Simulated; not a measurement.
# Density of states of amorphous Zn₂₁Cd₉Te₁₄Se₁₆

Amorphous Zn₂₁Cd₉Te₁₄Se₁₆. The cell has 60 atoms. It was melted and quenched with a classical force field, then relaxed with the functional used here. Calculated with the revPBE functional (a plane-wave cutoff of 420 eV and the Γ point alone). The curves show what each element contributes.

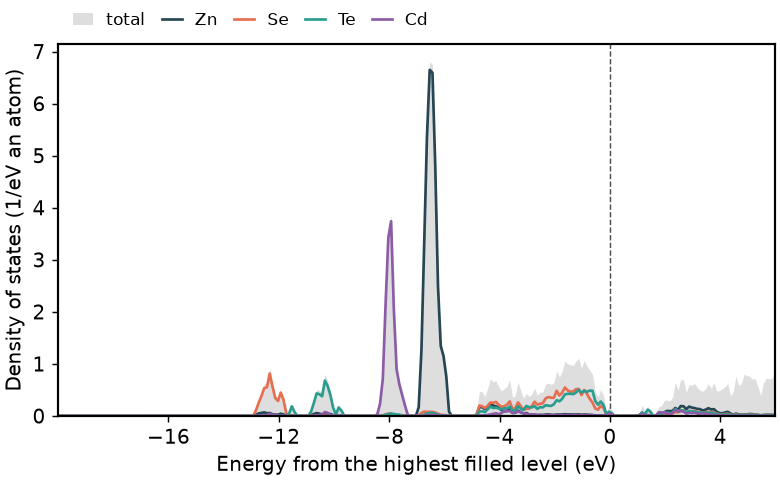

The gap between the highest filled and the lowest empty level is 1.2 eV. Only the Γ point was run; other k-points may narrow this a little. The uppermost 1.5 eV of filled states are a mix of Te p (50 %) and Se p (45 %). Above the gap the curves fall short of the total, since atomic orbitals describe the empty states only in part. Gaps from revPBE are as a rule too small. Spin–orbit coupling is left out. Another cell of the same composition would give somewhat different levels, above all at the edges of the gap, where single levels can stand apart from the rest.

Cost of the run (SCF and DOS, revPBE, Zn21Cd9Te14Se16, 60 atoms, k-mesh 1×1×1, cutoff 420 eV): 24 s of wall time on 8 threads of Intel Xeon Platinum 8559C (Emerald Rapids), shared host.
